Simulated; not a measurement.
# What HfO2 (model cell, started as fluorite) distorts into, part 3 of 3

Aim: this structure of HfO2 (model cell, started as fluorite) is to be tested for unstable modes, and one is followed downhill.

DFT PBE, scalar-relativistic, plane waves, PAW; PAW set soft_1.

So far. Step 5 (Energy along the mode, all amplitudes (two of the runs …): The lowest of the steps tried is at 0.22 Å, 25.4 meV/atom below the parent; the bottom of the well need not coincide with a step. Step 7 (The new phase in its own primitive cell): The largest force component left is 0.60 meV/Å and the pressure is -0.001 GPa, within the tolerances set. The cell now holds 11.40 Å³/atom. The relaxed cell has a = 3.605, c = 5.265 Å (conventional setting).

### Step 8. Modes of the new phase, k-mesh 6×6×4

A relaxed structure may still be a saddle point, so its zone-centre modes are computed. The response to a homogeneous field gives the Born charges and the dielectric tensor.

input.yaml reads:

```yaml
crystal:
  lattice:
    - [3.6047965583, 0.0, 0.0]
    - [0.0, 3.6047965583, 0.0]
    - [0.0, 0.0, 5.2649664971]
  atoms:
    - { symbol: Hf, position: [0.5, 0.5, 0.5] }
    - { symbol: Hf, position: [0.0, 0.0, 0.0] }
    - { symbol: O, position: [0.0, 0.5, 0.8067516017] }
    - { symbol: O, position: [0.5, 0.0, 0.1932483983] }
    - { symbol: O, position: [0.0, 0.5, 0.3067516017] }
    - { symbol: O, position: [0.5, 0.0, 0.6932483983] }
kpoints:
  mp_grid: { grid: [6, 6, 4] }
hamiltonian:
  xc: pbe
  pseudopotentials: { kind: paw, paw: { folder: soft_1 } }
scf:
  occupations: { method: fixed }
output:
  eigenvalues: true
phonons:
  method: dfpt
  dielectric: true
  rigid_motions: translations
```

The run is started by

```sh
dft run input.yaml --threads 4 --pin off --max-ram 16384MiB --backend cpu --events-out ev --progress --plain --runs-dir out
```

Numbers of over 12 decimals in the logs are rounded to 6 here.

The log of the run:

```text
[...]
Crystal: 6 atoms, lattice volume = 68.416 Å³
Basis set: ecut = 420 eV, 1321 PW (Γ), exchange–correlation on 60×60×72 points (8 copies of the dense FFT grid, shifted against one another)
Bands: 46, of which v1, the nominal top of the filled ones, is band 38 counted from 1 (37 counted from 0)
Symmetry: 16 space group operations
k-points: 76 of 144 (irreducible under 1 space group operation, time reversal used)
[...]
SCF iter   1: F=—  HF=-33725.872400 eV  |F-HF|=—  |Δ(HF+E_count)|=         —  Δρ=8.68e-2  dr2=3.90e0  ethr=3.10e-3  ⟨swp⟩=4.0  Hψ=9611  notcnv=0  defer=282
[...]
SCF iter  11: F=-33724.732470 eV  HF=-33724.732470 eV  |F-HF|=1.46e-11  |Δ(HF+E_count)|=   3.17e-9  Δρ=3.63e-7  dr2=6.74e-11  ethr=1.00e-12  ⟨swp⟩=12.7  Hψ=25748  notcnv=0
SCF 1 converged in 11 iterations: F = -33724.732470 eV  dr2 = 6.74e-11
[...]
DFPT response loops at Γ: preconditioner auto → none (the input reference at scf.mixing.eps_inf says where Resta's filter doesn't serve); β = 0.50; Broyden in place of MSR1
── the response to a field inside a basis, on 6×6×4 k-points: an SCF that follows is theirs, and a resumed run solves both again ──
Bands: 39, of which v1, the nominal top of the filled ones, is band 38 counted from 1 (37 counted from 0)
k-points: 12 of 144
[...]
Eigensolver: Dense (12 Hₖ)
SCF iter   1: F=—  HF=-33724.647590 eV  |F-HF|=—  |Δ(HF+E_count)|=         —  Δρ=4.64e-4  dr2=2.41e-5  ethr=1.00e-1
[...]
SCF iter   5: F=-33724.647607 eV  HF=-33724.647607 eV  |F-HF|=1.75e-8  |Δ(HF+E_count)|=   6.86e-7  Δρ=1.49e-5  dr2=6.17e-8  ethr=7.45e-10
SCF 1 converged in 5 iterations: F = -33724.647607 eV  dr2 = 6.17e-8
[...]
SCF converged after 11 iterations
Free energy (F): -33724.732470 eV
[...]
Internal energy: -33724.732470 eV  (E = F + TS)
E sigma→0 (E₀):  -33724.732470 eV
Fermi energy:    13.175863 eV
[...]
--- Band table (eV; the first three rows and the last of 76) ---
  k-point 0: bands = [... 34 lower, 12.3967, 13.0233, 13.1122, 13.1122, 17.8455, 17.8672, 19.0120, 19.1857, ... 4 higher]
  k-point 1: bands = [... 34 lower, 12.2012, 12.2012, 13.1439, 13.1439, 18.0325, 18.1501, 18.9580, 19.0495, ... 4 higher]
  k-point 2: bands = [... 34 lower, 12.4595, 12.4595, 13.1759, 13.1759, 18.4649, 18.4649, 18.7754, 18.7754, ... 4 higher]
  k-point 75: bands = [... 34 lower, 11.7222, 11.7222, 13.1021, 13.1021, 18.9910, 18.9910, 19.4130, 19.4130, ... 4 higher]
--- Phonons (Γ-DFPT): 5 representative perturbations + reference, on 76 of 144 k-points (Σ response iterations 21) ---
  k mesh reduced under 1 symmetry operation, with k and −k counted as one. Each operation leaves every solved perturbation unchanged. A smaller set is not considered because the run solves the response to a homogeneous field
  ASR residual: 1.271e-4 → 0.000e0 eV/Å²; symmetrization residual: 1.120e-5 eV/Å²
  ASR residual per site (eV/Å²): 1.27e-4 1.27e-4 1.23e-4 1.23e-4 1.23e-4 1.23e-4
  Γ frequencies (cm⁻¹): 0.00 0.00 0.00 22.11 22.11 92.51 92.51 207.82 304.63 309.42 416.89 416.89 448.22 448.22 572.89 626.66 647.37 647.37
  ε∞ (high-frequency dielectric tensor):
        5.254203     0.000000     0.000000
        0.000000     5.254203     0.000000
        0.000000     0.000000     4.694472
  ε⁰ (static dielectric tensor: ions relaxed, cell fixed):
     1135.117474    -0.000000    -0.000000
       -0.000000  1135.117474    -0.000000
       -0.000000    -0.000000    17.502326
  ε⁰ − ε∞ (ionic part):
     1129.863271    -0.000000    -0.000000
       -0.000000  1129.863271    -0.000000
       -0.000000    -0.000000    12.807854
  softest optical mode at Γ: 22.11 cm⁻¹; the repairs (sum rule, projections) moved no ω² at Γ by more than (2.35 cm⁻¹)²
  Born effective charges Z* (e; rows j = field, columns β = displacement):
    site 0:
         5.54896   -0.00000   -0.00000
        -0.00000    5.54896   -0.00000
        -0.00000    0.00000    4.73491
    site 1:
         5.54896   -0.00000    0.00000
        -0.00000    5.54896   -0.00000
         0.00000   -0.00000    4.73491
    site 2:
        -2.03028   -0.00000   -0.00000
         0.00000   -3.51868    0.00000
         0.00000    0.00000   -2.36745
    site 3:
        -3.51868    0.00000    0.00000
        -0.00000   -2.03028   -0.00000
        -0.00000    0.00000   -2.36745
    site 4:
        -3.51868    0.00000   -0.00000
        -0.00000   -2.03028    0.00000
         0.00000    0.00000   -2.36745
    site 5:
        -2.03028   -0.00000    0.00000
         0.00000   -3.51868   -0.00000
         0.00000    0.00000   -2.36745
  Z* charge neutrality: 1.916e-3 e pre-enforcement
  solved inside a basis spanned on kpoints, on 6×6×4 k-points, its susceptibility summed on 10×10×6: ε∞ is read to err by 1.5e-2, Z* by 2.8e-2 e (field_mesh: kpoints solves on kpoints); Z* is corrected for what the basis lacks
  optical modes at Γ without the LO–TO term, one row a degenerate level:
      ω (cm⁻¹)  modes    IR ((D/Å)²/amu)
         22.11      2            35.2644
         92.51      2             0.0000
        207.82      1             0.0000
        304.63      1            38.1248
        309.42      1             0.0000
        416.89      2             0.0000
        448.22      2            75.8465
        572.89      1             0.0000
        626.66      1             0.0000
        647.37      2             0.0000
  optical modes at Γ + LO–TO along q̂ = [1.0000, 0.0000, 0.0000]:
      ω (cm⁻¹)  modes    IR ((D/Å)²/amu)
         22.11      1            17.6322
         92.51      2             0.0000
        207.82      1             0.0000
[...]
optical modes at Γ + LO–TO along q̂ = [0.0000, 1.0000, 0.0000]:
      ω (cm⁻¹)  modes    IR ((D/Å)²/amu)
[...]
647.37      2             0.0000
        698.19      1            52.9834
  optical modes at Γ + LO–TO along q̂ = [0.0000, 0.0000, 1.0000]:
      ω (cm⁻¹)  modes    IR ((D/Å)²/amu)
         22.11      2            35.2644
         92.51      2             0.0000
        207.82      1             0.0000
        309.42      1             0.0000
        416.89      2             0.0000
        448.22      2            75.8465
        572.89      1             0.0000
        588.20      1            38.1248
        626.66      1             0.0000
        647.37      2             0.0000
```

Elapsed: 90 s, on 4 threads of Arm Neoverse V1, shared host; peak memory 1.3 GiB; 5.6 min of CPU time.

Numbers from this step:

```
sum-rule residual before enforcement                    : 1.27e-4 eV/Å²
miss of the charge sum rule                             : 0.001916 e
estimated error of the dielectric tensor                : 0.01526
estimated error of the Born charges                     : 0.02825 e
point group                                             : 4/mmm
highest optical mode at the zone centre (no LO-TO term) : 647.4 cm⁻¹
lowest optical zone-centre mode                         : 22.11 cm⁻¹
mean high-frequency dielectric constant                 : 5.068
largest Born charge (third of the trace)                : 5.278 e
mean static dielectric constant                         : 762.6
top of the zone-centre spectrum with the field          : 698.2 cm⁻¹
```

Without the LO-TO term. Patterns of degenerate modes are one choice out of their space. The modes at Γ (shares of kinetic energy by element, %):

```csv
mode,frequency (cm⁻¹),symmetry,Hf %,O %
1,0.0,acoustic,85,15
2,0.0,acoustic,85,15
3,0.0,acoustic,85,15
4,22.1,Eu,8,92
5,22.1,Eu,8,92
6,92.5,Eg,98,2
7,92.5,Eg,98,2
8,207.8,B1g,95,5
9,304.6,A2u,15,85
10,309.4,A1g,0,100
11,416.9,Eg,1,99
12,416.9,Eg,1,99
13,448.2,Eu,7,93
14,448.2,Eu,7,93
15,572.9,B1g,5,95
16,626.7,B2u,0,100
17,647.4,Eg,1,99
18,647.4,Eg,1,99
```

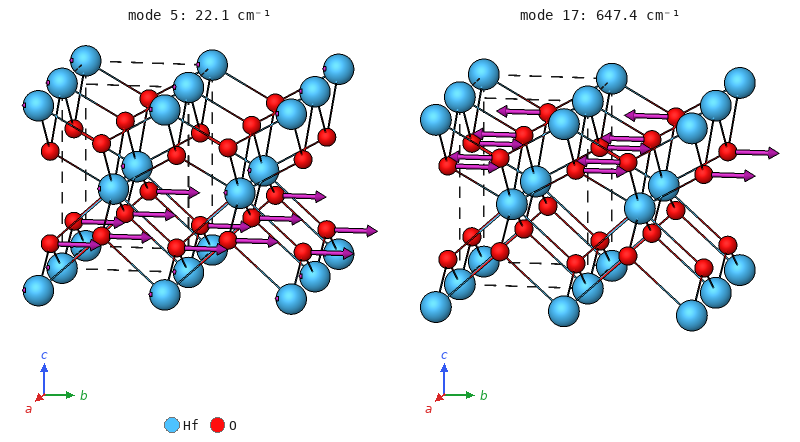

Displacement patterns of modes 5 and 17 at Γ; arrows are exaggerated. 2×2×1 cells are drawn. Some periodic images of atoms are drawn too.

Optical modes at the zone centre, without and with the macroscopic field of the longitudinal modes; each column is sorted by frequency, so a row need not hold one and the same mode. Modes with and without the field, by row:

```csv
rank among optical modes,no field (cm⁻¹),"q along (1, 0, 0) (cm⁻¹)","q along (0, 0, 1) (cm⁻¹)"
1,22.1,22.1,22.1
2,22.1,92.5,22.1
3,92.5,92.5,92.5
4,92.5,207.8,92.5
5,207.8,208.7,207.8
6,304.6,304.6,309.4
7,309.4,309.4,416.9
8,416.9,416.9,416.9
9,416.9,416.9,448.2
10,448.2,448.2,448.2
11,448.2,572.9,572.9
12,572.9,626.7,588.2
13,626.7,647.4,626.7
14,647.4,647.4,647.4
15,647.4,698.2,647.4
```

Born charge (rows field, columns displacement) (e), principal values of the symmetric part by kind of site:

```csv
atom,atoms with these values,low,middle,high,mean
Hf1,2,4.73,5.55,5.55,5.28
O3,4,-3.52,-2.37,-2.03,-2.64
```

In full for O3:

```
-2.03  0.00  0.00
 0.00 -3.52  0.00
 0.00  0.00 -2.37
```

High-frequency dielectric tensor:

```
5.25 0.00 0.00
0.00 5.25 0.00
0.00 0.00 4.69
```

Static dielectric tensor (ions relaxed, fixed cell):

```
1135    0    0
   0 1135    0
   0    0   18
```

Transverse modes. Lines of the infrared spectrum (strongest = 100):

```csv
position (cm⁻¹),label,relative intensity
22,Eu,46
92,Eg,0.0
208,B1g,0.0
305,A2u,50
309,A1g,0.0
417,Eg,0.0
448,Eu,100
573,B1g,0.0
627,B2u,0.0
647,Eg,0.0
```

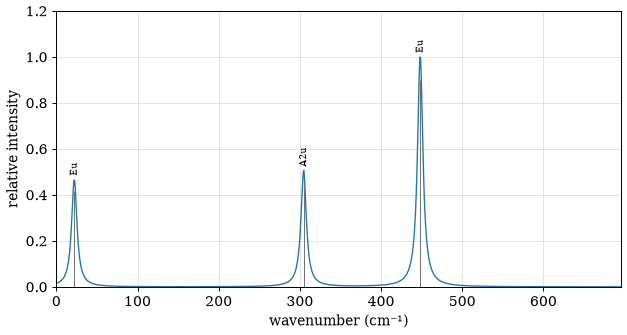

The infrared spectrum, broadened with Lorentzians of width 8 cm⁻¹; bars mark the lines.

Before it was imposed, the acoustic sum rule was missed by 1.3e-4 eV/Å² and the charge sum rule by 0.0019 e. Small misses are needed for a sound result but don't prove that mesh and cutoff are converged. The lowest optical mode is real, 22.1 cm⁻¹.

### Step 9. What came out

```json
{
  "unstable mode of the parent": "q = (0, -0.5, -0.5), 230i cm⁻¹",
  "depth at the lowest point sampled": "25.4 meV/atom",
  "largest atomic shift at that point": "0.22 Å",
  "space group reached (within 0.01 Å)": "P4_2/nmc",
  "energy gained over the parent (first relaxation, on the mesh of the frozen mode)": "36.6 meV/atom",
  "volume per atom, phase reached": "11.4 Å³",
  "gap on the k-mesh, phase reached": "4.67 eV",
  "lowest optical zone-centre mode, phase reached": "22.1 cm⁻¹",
  "highest optical mode at the zone centre (no LO-TO term), phase reached": "647 cm⁻¹"
}
```

What this shows: Along this mode the structure falls into P4_2/nmc, 36.6 meV/atom below the parent. At the parent's cell the well is 25.39 meV/atom deep on the steps tried, with its lowest point at a shift of 0.22 Å. Relaxing atoms and cell changes the gain by +11.18 meV/atom against the lowest step (energies at zero smearing). The new phase has no imaginary mode at the zone centre of its cell; other wavevectors were not checked. Of the 2 patterns followed to their end from this parent, this one reaches the lowest energy. Each path keeps the symmetry of its pattern, so a lower phase may lie along a pattern not tried. The program warns that the interpolation holds no quadrupole term, so branches close to Γ can be off in this crystal. Spin-orbit coupling is left out, which can matter for the heavy elements here. The starting cell was built on a prototype and not taken from a measurement, so the phase need not exist.

[Logs are printed without paths, hosts, clocks, repeated set-up lines and the standing remarks that a program may print on its own settings, such as how far it seeks lower states.]

[Hosts, paths, dates, database ids (printed as entryN), source tags and the programs' standing remarks are cut or masked in the printed files.]
